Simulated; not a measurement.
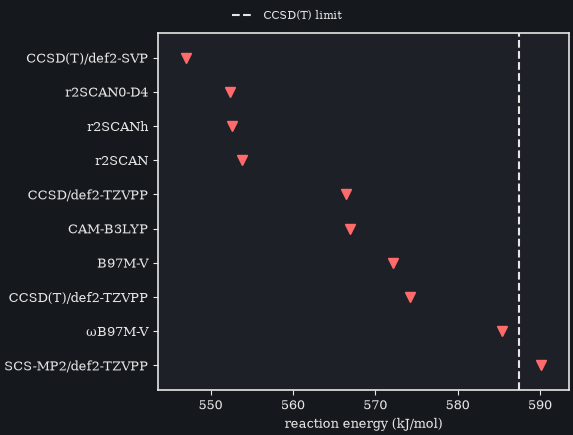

Electronic reaction energy of SiH₃O₃Cl (O[Si](O)(O)Cl) → HO ([OH]) [doublet] + SiH₂O₂Cl (O[Si](O)Cl) [doublet] (SMILES in brackets) at several levels (functionals in def2-TZVPP unless a basis is named), isolated molecules at PBE0-D4 triple-zeta geometries, minima by their frequencies, no zero-point or thermal terms. The line is frozen-core CCSD(T) at the basis limit (MP2 extrapolated from triple and quadruple zeta, plus CCSD(T) less MP2 in a smaller set). No dispersion term is added to r2SCANh, r2SCAN and CAM-B3LYP. The distance of CCSD(T)/def2-SVP, CCSD/def2-TZVPP, CCSD(T)/def2-TZVPP and SCS-MP2/def2-TZVPP to the limit includes basis error. The limit lies 13.2 kJ/mol from CCSD(T)/def2-TZVPP, so the line itself is uncertain by a part of that.

What do zero-point energy and temperature add?

Answer. Zero-point change −18.1 kJ/mol; at 298.15 K and 1 bar the CCSD(T) limit plus thermal terms gives an enthalpy of reaction of 574.6 and a free energy of 521.9 kJ/mol (harmonic PBE0-D4 modes, ideal gas).

Give the values.

Answer.
```
             level  kJ/mol  less CCSD(T) limit
  CCSD(T)/def2-SVP   547.1               −40.4
        r2SCAN0-D4   552.3               −35.2
           r2SCANh   552.6               −34.9
            r2SCAN   553.8               −33.7
   CCSD/def2-TZVPP   566.5               −21.0
         CAM-B3LYP   566.9               −20.6
            B97M-V   572.2               −15.3
CCSD(T)/def2-TZVPP   574.3               −13.2
           ωB97M-V   585.4                −2.1
SCS-MP2/def2-TZVPP   590.1                 2.6
     CCSD(T) limit   587.5                 0.0
```
